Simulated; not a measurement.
# LiTi: from a guess to a relaxed structure, part 2 of 2

Where does this trial cell of LiTi go when cell and atoms are let free?

DFT PBE, scalar-relativistic, plane waves, PAW. Earlier steps stand in the parts before.

### Step 4. Spin check on a coarse mesh

The input, input.yaml:

```yaml
crystal:
  lattice:
    - [2.6149773556, 0.0, 0.0]
    - [0.0, 2.6149773556, 0.0]
    - [0.0, 0.0, 4.9863463145]
  atoms:
    - { symbol: Li, position: [0.0, 0.0, 0.0] }
    - { symbol: Ti, position: [0.5, 0.5, 0.5], spin: 1.0 }
basis:
  ecutwfc: 420
kpoints:
  mp_grid: { grid: [6, 6, 4] }
hamiltonian:
  xc: pbe
scf:
  occupations: { method: gaussian, width: 0.1 }
  lower_state_search: "off"
output:
  forces: true
  stress: true
  eigenvalues: true
  populations: true
magnetization:
  spin_polarized: true
```

Started as:

```sh
dft run input.yaml --threads 1 --pin off --max-ram 2560MiB --backend cpu --events-out ev --progress --plain --runs-dir out
```

Standard output, cut to the lines that bear on the results:

```text
[...]
SCF converged after 21 iterations
Magnetization: 0.1839 μB (7.5920 up, 7.4080 down)
Absolute magnetization: 0.1864 μB (∫|ρ↑−ρ↓|, with the PAW one-centre terms)
Spin contamination: 0.0030 ħ² per cell (⟨S²⟩ above its minimum at these occupations)
Per-site moments (μB) at R_I (Å): [(-0.0005341520068621387, 1.078678159185), (0.14584362417278923, 1.078678159185)]
Free energy (F): -2703.592003 eV
[...]
E sigma→0 (E₀):  -2703.586890 eV
Entropy (-TS):   -0.010226 eV (-5.113 meV/atom)
Fermi energy:    7.320726 eV
[...]
--- Forces (eV/Å), atoms counted from 1 ---
  atom   1  Li     0.00000000     0.00000000     0.00000000
  atom   2  Ti     0.00000000    -0.00000000     0.00000000
[...]
--- Stress (GPa, compression-positive) ---
        0.121589       0.000000       0.000000
        0.000000       0.121589       0.000000
        0.000000       0.000000       0.238699
  P = ⅓ Tr σ = 0.1606 GPa (1.606 kbar)
--- Band table (eV; the first three rows and the last of 60) ---
  k-point 0 ↑: bands = ["-49.4005", "-38.0803", "-25.7082", "-25.1440", "-25.1440", "2.4556", "5.9455", "6.1393", "7.1081", "10.1727", "10.1727", "11.2950"]
[...]
--- Löwdin populations: 2 sites ---
  site symbol       q [e]    m [muB]
     0     Li      2.7358    -0.0043
     1     Ti     11.9868     0.1856
  spilling = 0.018497 (of n_electrons = 15.000000)
```

It took 3.3 s on 1 thread of Arm Neoverse V2, shared host; peak memory 0.28 GiB.

Site by site:

| atom | moment in the atom's sphere (μB) | Löwdin electrons |
| --- | --- | --- |
| Li1 | 0.00 | 2.74 |
| Ti2 | 0.15 | 11.99 |

The Löwdin counts miss 0.28 of the 15 electrons, which the atomic orbitals do not span, so they are no charges.

The same cell is solved with trial moments on Ti. The largest site moment that stays is 0.15 μB and the cell's total 0.18 μB. The workflow keeps spin only above 0.25 μB on a site, so the next run goes without spin.

### Step 5. Full relaxation

The end of the coarse run is made exact in the group found at a tolerance of 0.06 Å and reduced to its primitive cell.

The input, input.yaml:

```yaml
crystal:
  lattice:
    - [2.6149773556, 0.0, 0.0]
    - [0.0, 2.6149773556, 0.0]
    - [0.0, 0.0, 4.9863463145]
  atoms:
    - { symbol: Li, position: [0.0, 0.0, 0.0] }
    - { symbol: Ti, position: [0.5, 0.5, 0.5] }
basis:
  ecutwfc: 420
kpoints:
  mp_grid: { grid: [22, 22, 12] }
hamiltonian:
  xc: pbe
scf:
  occupations: { method: gaussian, width: 0.1 }
output:
  forces: true
  stress: true
  eigenvalues: true
relax:
  adjacent_minimum: "off"
  f_tol: 0.01
  max_steps: 80
  cell: { stress_tol: 0.05 }
```

Started as:

```sh
dft run input.yaml --threads 1 --pin off --max-ram 2560MiB --backend cpu --events-out ev --progress --plain --runs-dir out
```

Standard output:

```text
Warning: RAYON_NUM_THREADS=1 ignored (pool sized by the plan → 1); use --threads N
[... 9 set-up lines as earlier in the session ...]
Crystal: 2 atoms, lattice volume = 34.097 Å³
Basis set: ecut = 420 eV, 669 PW (Γ), exchange–correlation on 36×36×72 points (8 copies of the dense FFT grid, shifted against one another)
Bands: 12, of which v1, the nominal top of the filled ones, is band 8 counted from 1 (7 counted from 0)
[... 1 set-up line as earlier in the session ...]
Space group: P4/mmm (ITA 123), of the structure as read, at distance tolerance 3.2e-5 Å
k-points: 546 of 5808
[... 8 set-up lines as earlier in the session ...]
SCF iter   1: F=—  HF=-2703.600252 eV  |F-HF|=—  |Δ(HF+E_count)|=         —  Δρ=3.76e-3  dr2=2.46e-3  ethr=1.77e-3  ⟨swp⟩=4.2  Hψ=32560  notcnv=0
preconditioner: auto → none  [metal: Δε(μ)=0.004 eV  Ē_g=3.599 eV  σ=0.100 eV  W_gap=0.02  n_scr=2 (ndim 8)  ℏωp=14.2 eV  f_vac=0.000  D(μ)=2.57/eV (n_scr^D=36)  sad-step TF]
SCF iter   2: F=—  HF=-2703.599760 eV  |F-HF|=—  |Δ(HF+E_count)|=   4.92e-4  Δρ=1.93e-3  dr2=8.83e-4  ethr=1.64e-5  ⟨swp⟩=1.0  Hψ=10996  notcnv=0
SCF iter   3: F=—  HF=-2703.599828 eV  |F-HF|=—  |Δ(HF+E_count)|=   6.81e-5  Δρ=3.34e-4  dr2=2.44e-5  ethr=5.88e-6  ⟨swp⟩=1.1  Hψ=6557  notcnv=0
SCF iter   4: F=—  HF=-2703.599818 eV  |F-HF|=—  |Δ(HF+E_count)|=   1.02e-5  Δρ=7.14e-5  dr2=3.61e-6  ethr=1.63e-7  ⟨swp⟩=1.5  Hψ=7298  notcnv=0
SCF iter   5: F=—  HF=-2703.599817 eV  |F-HF|=—  |Δ(HF+E_count)|=   4.45e-7  Δρ=1.21e-5  dr2=1.06e-7  ethr=2.41e-8  ⟨swp⟩=1.9  Hψ=7248  notcnv=0
SCF iter   6: F=-2703.599817 eV  HF=-2703.599817 eV  |F-HF|=1.94e-9  |Δ(HF+E_count)|=   1.14e-8  Δρ=3.51e-6  dr2=1.99e-9  ethr=6.67e-10  ⟨swp⟩=4.3  Hψ=20753  notcnv=0
SCF 1 converged in 6 iterations: F = -2703.599817 eV  dr2 = 1.99e-9
relax step   1: F+E_penalty+E_count = -2703.59981738 eV  Δ(F+E_penalty+E_count) = +0.000e0 eV  max|allowed force component| = 2.367e-29 eV/Å  Δτ_max = 0.0000 Å  P = -0.080 GPa  Ω = 34.097 Å³  (6 SCF iters, dr2 threshold 1.00e-7 eV, accepted)
Crystal: 2 atoms, lattice volume = 34.771 Å³
Basis set: ecut = 420 eV, 677 PW (Γ), exchange–correlation on 36×36×72 points (8 copies of the dense FFT grid, shifted against one another)
[... 2 set-up lines as earlier in the session ...]
iter 1 solved again at ethr=3.77e-5 eV; its pass at ethr=3.10e-3 eV (dr2=5.65e-3 eV) is discarded
SCF iter   1: F=—  HF=-2703.609410 eV  |F-HF|=—  |Δ(HF+E_count)|=         —  Δρ=2.69e-3  dr2=5.75e-3  ethr=3.77e-5  ⟨swp⟩=1.0  Hψ=42667  notcnv=0
preconditioner: auto → none  [metal: Δε(μ)=0.003 eV  Ē_g=3.608 eV  σ=0.100 eV  W_gap=0.01  n_scr=2 (ndim 8)  ℏωp=14.1 eV  f_vac=0.000  D(μ)=2.31/eV (n_scr^D=28)]
SCF iter   2: F=—  HF=-2703.608686 eV  |F-HF|=—  |Δ(HF+E_count)|=   7.24e-4  Δρ=1.12e-3  dr2=2.86e-4  ethr=3.77e-5  ⟨swp⟩=1.4  Hψ=6858  notcnv=0
SCF iter   3: F=—  HF=-2703.608692 eV  |F-HF|=—  |Δ(HF+E_count)|=   5.90e-6  Δρ=4.81e-4  dr2=4.75e-5  ethr=1.90e-6  ⟨swp⟩=2.1  Hψ=7727  notcnv=0
SCF iter   4: F=—  HF=-2703.608681 eV  |F-HF|=—  |Δ(HF+E_count)|=   1.07e-5  Δρ=8.94e-5  dr2=1.67e-6  ethr=3.17e-7  ⟨swp⟩=1.8  Hψ=7177  notcnv=0
iter 5 did not close the SCF: its close was put off for the readings that it lacked (scf_convergence_deferred on its scf_iter line)
SCF iter   5: F=-2703.608682 eV  HF=-2703.608682 eV  |F-HF|=2.42e-9  |Δ(HF+E_count)|=   6.65e-7  Δρ=7.43e-6  dr2=1.43e-8  ethr=1.11e-8  ⟨swp⟩=1.7  Hψ=7290  notcnv=0
SCF iter   6: F=-2703.608682 eV  HF=-2703.608682 eV  |F-HF|=1.02e-10  |Δ(HF+E_count)|=   6.47e-9  Δρ=8.70e-7  dr2=1.48e-10  ethr=9.53e-11  ⟨swp⟩=2.0  Hψ=19218  notcnv=0
the search or the solves at the SCF's close seem to have found levels that the self-consistency loop had missed (the run counts 1). By its estimate they hold under 1e-12 electrons; where the run keeps them, the occupations were computed again with them
SCF 2 converged in 6 iterations: F = -2703.608682 eV  dr2 = 1.48e-10
relax step   2: F+E_penalty+E_count = -2703.60868173 eV  Δ(F+E_penalty+E_count) = -8.864e-3 eV  max|allowed force component| = 4.011e-29 eV/Å  Δτ_max = 0.0000 Å  P = -0.699 GPa  Ω = 34.771 Å³  energy of the carried Pulay correction = -3.002e-5 eV  (6 SCF iters, dr2 threshold 2.00e-7 eV, accepted)
Crystal: 2 atoms, lattice volume = 34.070 Å³
iter 1 solved again at ethr=2.26e-6 eV; its pass at ethr=3.10e-3 eV (dr2=3.39e-4 eV) is discarded
SCF iter   1: F=—  HF=-2703.609604 eV  |F-HF|=—  |Δ(HF+E_count)|=         —  Δρ=5.98e-4  dr2=4.02e-4  ethr=2.26e-6  ⟨swp⟩=1.9  Hψ=41531  notcnv=0
preconditioner: auto → none  [metal: Δε(μ)=0.003 eV  Ē_g=3.692 eV  σ=0.100 eV  W_gap=0.02  n_scr=2 (ndim 8)  ℏωp=14.2 eV  f_vac=0.000  D(μ)=2.23/eV (n_scr^D=16)]
SCF iter   2: F=—  HF=-2703.609528 eV  |F-HF|=—  |Δ(HF+E_count)|=   7.63e-5  Δρ=2.37e-4  dr2=1.33e-5  ethr=2.26e-6  ⟨swp⟩=2.0  Hψ=7721  notcnv=0
SCF iter   3: F=—  HF=-2703.609488 eV  |F-HF|=—  |Δ(HF+E_count)|=   4.05e-5  Δρ=1.08e-4  dr2=1.42e-6  ethr=8.88e-8  ⟨swp⟩=2.0  Hψ=7848  notcnv=0
iter 4 did not close the SCF: its close was put off for the readings that it lacked (scf_convergence_deferred on its scf_iter line)
SCF iter   4: F=-2703.609489 eV  HF=-2703.609489 eV  |F-HF|=3.76e-8  |Δ(HF+E_count)|=   1.22e-6  Δρ=1.85e-5  dr2=3.54e-8  ethr=9.46e-9  ⟨swp⟩=2.0  Hψ=10161  notcnv=0
iter 5 did not close the SCF: its close was put off for the readings that it lacked (scf_convergence_deferred on its scf_iter line)
SCF iter   5: F=-2703.609489 eV  HF=-2703.609489 eV  |F-HF|=3.39e-10  |Δ(HF+E_count)|=   4.45e-8  Δρ=1.73e-6  dr2=5.32e-10  ethr=2.36e-10  ⟨swp⟩=2.0  Hψ=10161  notcnv=0
SCF iter   6: F=-2703.609489 eV  HF=-2703.609489 eV  |F-HF|=9.09e-13  |Δ(HF+E_count)|=  4.72e-10  Δρ=2.15e-7  dr2=5.41e-12  ethr=3.55e-12  ⟨swp⟩=1.1  Hψ=19079  notcnv=0
SCF 3 converged in 6 iterations: F = -2703.609489 eV  dr2 = 5.41e-12
relax step   3: F+E_penalty+E_count = -2703.60948884 eV  Δ(F+E_penalty+E_count) = -8.071e-4 eV  max|allowed force component| = 5.059e-29 eV/Å  Δτ_max = 0.0000 Å  P = +0.360 GPa  Ω = 34.070 Å³  energy of the carried Pulay correction = +8.430e-6 eV  (6 SCF iters, dr2 threshold 2.00e-7 eV, accepted)
Crystal: 2 atoms, lattice volume = 34.292 Å³
iter 1 solved again at ethr=6.83e-7 eV; its pass at ethr=3.10e-3 eV (dr2=1.02e-4 eV) is discarded
SCF iter   1: F=—  HF=-2703.609856 eV  |F-HF|=—  |Δ(HF+E_count)|=         —  Δρ=2.98e-4  dr2=1.04e-4  ethr=6.83e-7  ⟨swp⟩=2.1  Hψ=40533  notcnv=0
preconditioner: auto → none  [metal: Δε(μ)=0.002 eV  Ē_g=3.663 eV  σ=0.100 eV  W_gap=0.01  n_scr=2 (ndim 8)  ℏωp=14.2 eV  f_vac=0.000  D(μ)=2.28/eV (n_scr^D=28)]
SCF iter   2: F=—  HF=-2703.609806 eV  |F-HF|=—  |Δ(HF+E_count)|=   5.01e-5  Δρ=1.20e-4  dr2=3.29e-6  ethr=6.83e-7  ⟨swp⟩=1.9  Hψ=7502  notcnv=0
SCF iter   3: F=—  HF=-2703.609806 eV  |F-HF|=—  |Δ(HF+E_count)|=   1.73e-7  Δρ=5.38e-5  dr2=4.45e-7  ethr=2.19e-8  ⟨swp⟩=2.3  Hψ=8855  notcnv=0
iter 4 did not close the SCF: its close was put off for the readings that it lacked (scf_convergence_deferred on its scf_iter line)
SCF iter   4: F=-2703.609806 eV  HF=-2703.609806 eV  |F-HF|=4.69e-9  |Δ(HF+E_count)|=   3.12e-7  Δρ=1.40e-5  dr2=2.93e-8  ethr=2.97e-9  ⟨swp⟩=2.0  Hψ=7956  notcnv=0
iter 5 did not close the SCF: its close was put off for the readings that it lacked (scf_convergence_deferred on its scf_iter line)
SCF iter   5: F=-2703.609806 eV  HF=-2703.609806 eV  |F-HF|=1.23e-10  |Δ(HF+E_count)|=   1.16e-8  Δρ=1.32e-6  dr2=2.56e-10  ethr=1.95e-10  ⟨swp⟩=2.9  Hψ=10532  notcnv=0
SCF iter   6: F=-2703.609806 eV  HF=-2703.609806 eV  |F-HF|=1.82e-12  |Δ(HF+E_count)|=  1.60e-10  Δρ=1.41e-7  dr2=2.79e-12  ethr=1.71e-12  ⟨swp⟩=1.0  Hψ=17737  notcnv=0
SCF 4 converged in 6 iterations: F = -2703.609806 eV  dr2 = 2.79e-12
relax step   4: F+E_penalty+E_count = -2703.60980605 eV  Δ(F+E_penalty+E_count) = -3.172e-4 eV  max|allowed force component| = 2.291e-28 eV/Å  Δτ_max = 0.0000 Å  P = -0.004 GPa  Ω = 34.292 Å³  energy of the carried Pulay correction = -4.104e-6 eV  (6 SCF iters, dr2 threshold 2.00e-7 eV, accepted)
Initial wavefunctions: pseudopotential atomic-orbital guess (no wavefunctions were taken with the density)
iter 1 solved again at ethr=4.82e-9 eV; its pass at ethr=3.10e-3 eV (dr2=7.24e-7 eV) is discarded
SCF iter   1: F=—  HF=-2703.609807 eV  |F-HF|=—  |Δ(HF+E_count)|=         —  Δρ=1.13e-4  dr2=1.03e-7  ethr=4.82e-9  ⟨swp⟩=2.7  Hψ=50242  notcnv=0
preconditioner: auto → none  [metal: Δε(μ)=0.003 eV  Ē_g=3.663 eV  σ=0.100 eV  W_gap=0.02  n_scr=2 (ndim 8)  ℏωp=14.2 eV  f_vac=0.000  D(μ)=2.28/eV (n_scr^D=28)]
SCF iter   2: F=—  HF=-2703.609793 eV  |F-HF|=—  |Δ(HF+E_count)|=   1.39e-5  Δρ=5.66e-5  dr2=2.58e-8  ethr=6.86e-10  ⟨swp⟩=2.0  Hψ=10022  notcnv=0
SCF iter   3: F=—  HF=-2703.609799 eV  |F-HF|=—  |Δ(HF+E_count)|=   5.90e-6  Δρ=2.97e-6  dr2=2.94e-9  ethr=1.72e-10  ⟨swp⟩=2.2  Hψ=8636  notcnv=0
SCF iter   4: F=—  HF=-2703.609799 eV  |F-HF|=—  |Δ(HF+E_count)|=   1.21e-8  Δρ=5.47e-7  dr2=5.61e-11  ethr=1.96e-11  ⟨swp⟩=1.7  Hψ=7245  notcnv=0
iter 5 did not close the SCF: its close was put off for the readings that it lacked (scf_convergence_deferred on its scf_iter line)
SCF iter   5: F=-2703.609799 eV  HF=-2703.609799 eV  |F-HF|=8.19e-12  |Δ(HF+E_count)|=  2.03e-10  Δρ=2.00e-7  dr2=1.22e-11  ethr=1.00e-12  ⟨swp⟩=1.4  Hψ=7091  notcnv=0
SCF iter   6: F=-2703.609799 eV  HF=-2703.609799 eV  |F-HF|=4.55e-13  |Δ(HF+E_count)|=  1.59e-11  Δρ=3.43e-8  dr2=1.15e-12  ethr=1.00e-12  ⟨swp⟩=3.6  Hψ=23987  notcnv=0
SCF 5 converged in 6 iterations: F = -2703.609799 eV  dr2 = 1.15e-12
relax step   5: F+E_penalty+E_count = -2703.60979939 eV  Δ(F+E_penalty+E_count) = +6.652e-6 eV  max|allowed force component| = 2.259e-28 eV/Å  Δτ_max = 0.0000 Å  P = -0.002 GPa  Ω = 34.292 Å³  stress off target by 1.11e-2 GPa  SCF on the basis re-selected at this cell (its energy is not comparable with the rows above)  (6 SCF iters)
basis re-selected at this cell: Δ(F+E_penalty+E_count) = +6.652e-6 eV, ΔP = +0.003 GPa vs the last step (what re-selecting the basis moved, of the pressure what is left beyond the Pulay correction that the steps carried, after the strain that the cell walked since its last selection, with what the two solves' SCF thresholds leave and, on support functions, any second-order correction that the steps lacked; it is no measure of the basis error at this ecutwfc). This SCF's stress stands 1.11e-2 GPa from its target on what of the cell is left free (relax.cell.stress_tol is 5.00e-2 GPa) and its largest allowed force component is 2.26e-28 eV/Å (relax.f_tol is 1.00e-2 eV/Å): within both
SCF converged after 6 iterations
Free energy (F): -2703.609799 eV
Harris-Foulkes:  -2703.609799 eV  (|F-HF|=4.55e-13)
Internal energy: -2703.598419 eV  (E = F + TS)
E sigma→0 (E₀):  -2703.604109 eV
Entropy (-TS):   -0.011380 eV (-5.690 meV/atom)
Fermi energy:    7.333311 eV
--- Per-component energies (eV) ---
  E_band       = -297.545053
  E_kinetic    = 295.067829
  E_local      = -1373.602336  (includes V_loc(G=0)·N_el)
  E_nonlocal   = -23.088348
  E_hartree    = 561.996116
  E_xc         = -107.409151
  E_vxc        = -134.724113  (∫ρ·V_xc dr)
  E_paw        = -1069.655709  (= ΣΔE_a)
  E_vpaw       = -185.190498  (= ΣTr[D̂ρ^β])
  E_aug_tail   = 0.000141  (compensation charges beyond the density's cutoff)
  E_ewald      = -986.906961
  E_smearing   = -0.011380  (= −TS)
  E_closure    = 0.000000  (closes the sum)
  Σ components = -2703.609799   (vs F -2703.609799, Δ=0.00e0)
--- Forces (eV/Å), atoms counted from 1 ---
  atom   1  Li     0.00000000    -0.00000000     0.00000000
  atom   2  Ti    -0.00000000    -0.00000000     0.00000000
  max |Σ_I F_I| component: 4.28e-28 eV/Å
--- Stress (GPa, compression-positive) ---
       -0.008423      -0.000000       0.000000
       -0.000000      -0.008423       0.000000
        0.000000       0.000000       0.011135
  P = ⅓ Tr σ = -0.0019 GPa (-0.019 kbar)
--- Band table (eV; the first three rows and the last of 546) ---
  k-point 0: bands = ["-49.2848", "-38.2923", "-25.5713", "-24.9903", "-24.9903", "2.4578", "5.9017", "6.2046", "6.8276", "10.3580", "10.3580", "11.4647"]
  k-point 1: bands = ["-49.2848", "-38.2923", "-25.5713", "-24.9903", "-24.9903", "2.4839", "5.8153", "6.2048", "6.8440", "10.3566", "10.3566", "11.4647"]
  k-point 2: bands = ["-49.2848", "-38.2923", "-25.5713", "-24.9903", "-24.9903", "2.5596", "5.5930", "6.2054", "6.8761", "10.3529", "10.3529", "11.4647"]
  k-point 545: bands = ["-48.9857", "-38.2189", "-25.8374", "-25.8374", "-25.3344", "4.9944", "7.3767", "7.3767", "9.8341", "12.6294", "13.4925", "13.4925"]
--- Relaxed structure (4 steps of the walk, 4 accepted, 1 SCFs on fresh bases) ---
  F+E_penalty+E_count = -2703.60979939 eV   max|allowed force component| = 2.259e-28 eV/Å   (the final SCF, on the basis selected at the relaxed cell)
  cell:  # Å, volume = 34.2920 Å³
    - [2.583488570690452, 7.765551807583315e-35, 0.0]
    - [7.765551807583315e-35, 2.583488570690452, 0.0]
    - [0.0, 0.0, 5.13783055663449]
  atoms:
    - { symbol: Li, position: [1.8930342932346336e-34, 9.781636165650083e-36, 0.0] }
    - { symbol: Ti, position: [0.5, 0.5, 0.5000000000000001] }
```

It took 54 s on 1 thread of Arm Neoverse V2, shared host; peak memory 0.52 GiB.

The steps of the relaxation:

| step | energy from step 1 (eV/cell) | largest force component (eV/Å) | pressure (GPa) | volume (Å³) |
| --- | --- | --- | --- | --- |
| 1 | 0.0000 | 0.0000 | -0.08 | 34.10 |
| 2 | -0.0089 | 0.0000 | -0.70 | 34.77 |
| 3 | -0.0097 | 0.0000 | 0.36 | 34.07 |
| 4 | -0.0100 | 0.0000 | 0.00 | 34.29 |
| 5 | -0.0100 | 0.0000 | 0.00 | 34.29 |

Step 1 is the start. Step 5 repeats the geometry before it on a plane-wave basis chosen anew for that cell, so its energy need not be comparable with the rows above.

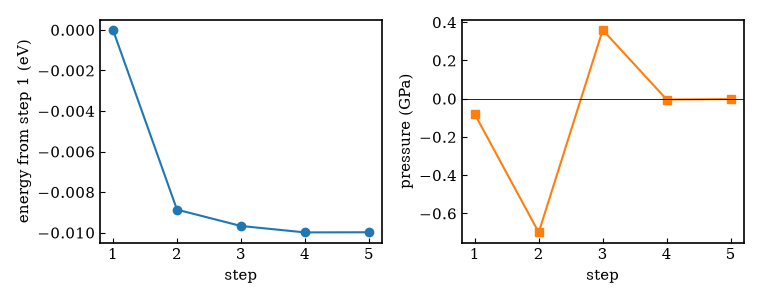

Energy and pressure along the relaxation.

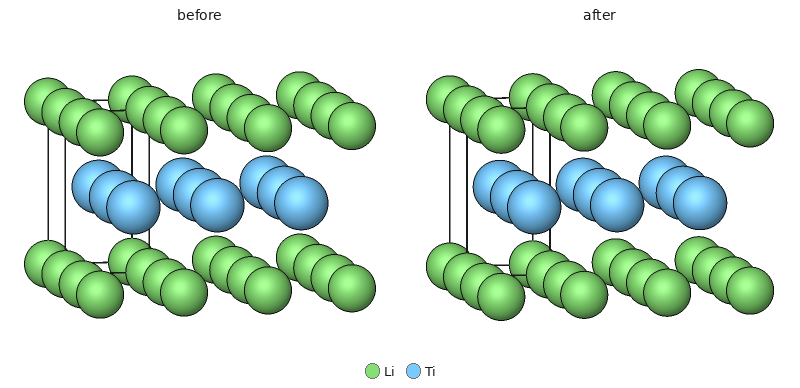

The structure before (left) and after (right) the relaxation, drawn at the same scale.

|  | before | after | change |
| --- | --- | --- | --- |
| a (Å) | 2.615 | 2.583 | -1.2 % |
| b (Å) | 2.615 | 2.583 | -1.2 % |
| c (Å) | 4.986 | 5.138 | +3.0 % |
| volume (Å³/atom) | 17.05 | 17.15 | +0.6 % |
| shortest distance (Å) | 2.615 | 2.583 | -1.2 % |
| space group (0.01 Å) | P4/mmm | P4/mmm | same |

The run keeps the 16 symmetry operations of the start, so it could not have lowered the symmetry.

### Step 6. Summary of results

What follows sums up all 2 parts. Changes of volume or cell count from the first structure of part 1.

| quantity | value |
| --- | --- |
| symmetry at the end (tolerance 0.05 Å) | space group P4/mmm (No. 123) |
| conventional cell | a = 2.583 Å, b = 2.583 Å, c = 5.138 Å, α = 90.00°, β = 90.00°, γ = 90.00° |
| volume | 17.15 Å³/atom |
| energy over the elements | +0.37 eV/atom |
| gap on the mesh | none (metal) |

The space group P4/mmm (No. 123) is kept, and the volume per atom grows by 29.8 % from the first guess. With a positive formation energy it can't be a ground state. No finished test with a distortion of lower symmetry is shown, so the end may be a saddle point. Other magnetic orders were not searched.
